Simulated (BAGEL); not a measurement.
# A workflow on singlet [AlCl2]+

Aim: the energy (singlet [AlCl2]+, HF/ANO-RCC-VDZP), then a single-point energy (doublet AlCl2, CASSCF(3,2)/ANO-RCC-VDZP) of AlCl2 and its partners. 

Program for the calculation: BAGEL 1.2.2.

## 1. The molecule

The species is [AlCl2]+ (3 atoms), typed as a singlet with charge +1. As SMILES of the parent species, `[Cl][Al][Cl]`. The shape was changed from the relaxed one by the stated rule. That shape belongs to the parent species and isn't relaxed for this state. At this shape the atoms don't form one bonded unit as the SMILES string has it.

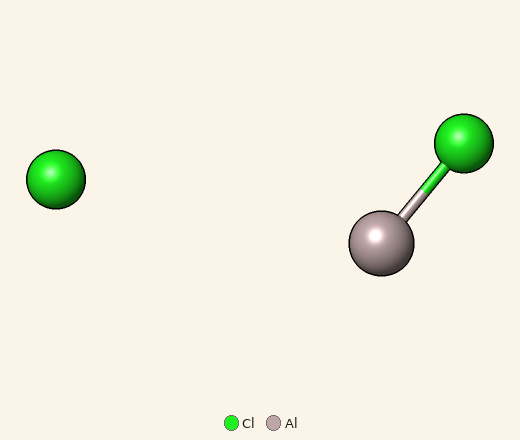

The structure, seen from a chosen angle (chlorine green, aluminium light grey).

## 2. The energy at HF/ANO-RCC-VDZP (density fitting with svp-jkfit) (run 1)

job.json reads:

```json
{ "bagel": [

{
  "title": "molecule",
  "basis": "ano-rcc-vdzp.json",
  "df_basis": "svp-jkfit",
  "angstrom": false,
  "geometry": [
    { "atom": "Cl", "xyz": [     8.06125984,     2.69183739,     4.65654406 ] },
    { "atom": "Al", "xyz": [    -0.81655066,     0.98398039,    -0.33485947 ] },
    { "atom": "Cl", "xyz": [    -1.80204283,    -2.74728384,    -1.27499822 ] }
  ]
},

{ "title": "hf", "charge": 1 },

{ "title": "print", "file": "orbitals.molden", "orbitals": true }

]}
```

The basis set ANO-RCC-VDZP is read from a file made from the Basis Set Exchange's data (not shown).

On the command line:

```sh
$ BAGEL_NUM_THREADS=1 BAGEL job.json > job.out
```

The program printed:

```text
* using 1 threads per process

  ===============================================================
  ===============================================================

  *** Geometry ***

  { "atom" : "Cl", "xyz" : [      8.061260,      2.691837,      4.656544 ] },
  { "atom" : "Al", "xyz" : [     -0.816551,      0.983980,     -0.334859 ] },
  { "atom" : "Cl", "xyz" : [     -1.802043,     -2.747284,     -1.274998 ] },

  Number of auxiliary basis functions:      384

  Since a DF basis is specified, we compute 2- and 3-index integrals:
    o Being stored without compression. Storage requirement is 0.009 GB

  Number of basis functions:       54
  Number of electrons      :       47

    * METHOD: MOLECULE                             0.30

  *** RHF ***

  === Nuclear Repulsion ===
    99.7410192491

      * DIIS with orbital gradients will be used.

  === RHF iteration (ano-rcc-vdzp.json) ===
      0      -1159.31576798          0.01583426           0.04
      1      -1152.36650699          0.04818695           0.04
      2      -1159.37537056          0.01113706           0.04
      3      -1159.42388438          0.00697530           0.04
      4      -1159.02442701          0.03036238           0.04
      5      -1159.28374193          0.02216845           0.04
      6      -1159.45107551          0.01424927           0.04
      7      -1159.49080272          0.01156452           0.04
      8      -1159.55610554          0.00601467           0.04
      9      -1159.31615534          0.01694753           0.04
     10      -1159.49350875          0.01239099           0.04
     11      -1159.55207966          0.01006091           0.04
     12      -1159.56782924          0.00908797           0.04
     13      -1159.59364285          0.00701269           0.04
     14      -1159.62635673          0.00187050           0.04
     15      -1159.62887357          0.00009581           0.04
[... 58 lines of this table left out ...]
     74      -1159.63170904          0.00013124           0.04
     75      -1159.63172740          0.00000726           0.04
     76      -1159.63172747          0.00000116           0.04
     77      -1159.63172747          0.00000087           0.04
     78      -1159.63172747          0.00000100           0.04
     79      -1159.63172747          0.00000003           0.04
     80      -1159.63172747          0.00000002           0.04
     81      -1159.63172747          0.00000001           0.04
    * SCF iteration converged.

    * Permanent dipole moment:
           (    0.386540,    -1.541659,     0.041171) a.u.

    * METHOD: HF                                   3.36

    * METHOD: PRINT                                0.02

  ===============================================================
```

Wall time 3.9 s (1 thread of Arm Neoverse N1, shared host).

## 3. Doublet neutral AlCl2: the energy at CASSCF(3,2)/ANO-RCC-VDZP (density fitting with svp-jkfit, 2 states averaged) (run 2)

calc.json reads:

```json
{ "bagel": [

{
  "title": "molecule",
  "basis": "ano-rcc-vdzp.json",
  "df_basis": "svp-jkfit",
  "angstrom": false,
  "geometry": [
    { "atom": "Cl", "xyz": [  8.06125984,  2.69183739,  4.65654406 ] },
    { "atom": "Al", "xyz": [ -0.81655066,  0.98398039, -0.33485947 ] },
    { "atom": "Cl", "xyz": [ -1.80204283, -2.74728384, -1.27499822 ] }
  ]
},
{
  "title": "hf",
  "charge": 1
},
{
  "title": "casscf",
  "nstate": 2,
  "nact": 2,
  "nclosed": 22,
  "nspin": 1,
  "active": [23, 24],
  "maxiter": 200,
  "natocc": true
},
{
  "title": "print",
  "file": "orbitals.molden",
  "orbitals": true
}

]}
```

The basis set ANO-RCC-VDZP is read from a file made from the Basis Set Exchange's data (not shown).

On the command line:

```sh
$ BAGEL_NUM_THREADS=1 BAGEL calc.json > calc.out
```

The program printed:

```text
* using 1 threads per process

  ===============================================================
  ===============================================================

  *** Geometry ***

  { "atom" : "Cl", "xyz" : [      8.061260,      2.691837,      4.656544 ] },
  { "atom" : "Al", "xyz" : [     -0.816551,      0.983980,     -0.334859 ] },
  { "atom" : "Cl", "xyz" : [     -1.802043,     -2.747284,     -1.274998 ] },

  Number of auxiliary basis functions:      384

  Since a DF basis is specified, we compute 2- and 3-index integrals:
    o Being stored without compression. Storage requirement is 0.009 GB

  Number of basis functions:       54
  Number of electrons      :       47

    * METHOD: MOLECULE                             0.29

  *** RHF ***

  === Nuclear Repulsion ===
    99.7410192491

      * DIIS with orbital gradients will be used.

  === RHF iteration (ano-rcc-vdzp.json) ===
      0      -1159.31576798          0.01583426           0.04
      1      -1152.36650699          0.04818695           0.04
      2      -1159.37537056          0.01113706           0.04
[... 78 lines of this table left out ...]
     81      -1159.63172747          0.00000001           0.04
    * SCF iteration converged.

    * Permanent dipole moment:
           (    0.386540,    -1.541659,     0.041171) a.u.

    * METHOD: HF                                   3.40

  ---------------------------
      CASSCF calculation
  ---------------------------

    ==== Active orbitals : =====
         Orbital 23
         Orbital 24
    ============================

    * nstate   :      2
    * nclosed  :     22
    * nact     :      2
    * nvirt    :     30
  === CASSCF iteration (ano-rcc-vdzp.json) ===

    * Using the second-order algorithm

      0  0     -1160.08281456     1.73e-02      0.01
      0  1     -1159.90975822     0.00e+00      0.01

[... 13 lines of this table left out ...]
      5  1     -1159.96456298     0.00e+00      0.22

    * Second-order optimization converged. *

     guess   0:   closed 1.                   open .1
     guess   1:   closed .1                   open 1.

  === FCI iteration ===

      0  0 *   -1160.08083247     0.00e+00      0.00
      0  1 *   -1159.96456298     2.22e-16      0.00

     * ci vector, state   0, <S^2> = 0.7500
       2a    -0.8113135524
       a2     0.5846112551

     * ci vector, state   1, <S^2> = 0.7500
       a2    -0.8113135524
       2a    -0.5846112551

    * METHOD: CASSCF                               1.21

    * METHOD: PRINT                                0.02

  ===============================================================
```

Wall time 5.1 s (1 thread of Arm Neoverse N1, shared host).

## 4. Results

| quantity | value |
| --- | --- |
| run 1, HF/ANO-RCC-VDZP: total energy | -1159.63173 Eh |
| run 1, HF/ANO-RCC-VDZP: HOMO energy | -13.55 eV |
| run 1, HF/ANO-RCC-VDZP: LUMO energy | -10.66 eV |
| run 1, HF/ANO-RCC-VDZP: HOMO–LUMO gap | 2.89 eV |
| doublet neutral AlCl2: energy of the lowest of 2 roots | -1160.08083 Eh |
| doublet neutral AlCl2: lowest excitation energy within this active space | 3.16 eV |

In words: One bond (run 1, HF/ANO-RCC-VDZP) is far stretched, which a spin-restricted single reference describes badly; a broken-symmetry solution may lie lower. The basis (run 1, HF/ANO-RCC-VDZP) was made for a relativistic Hamiltonian, but the run is non-relativistic. The basis (doublet neutral AlCl2) was made for a relativistic Hamiltonian, but the run is non-relativistic.
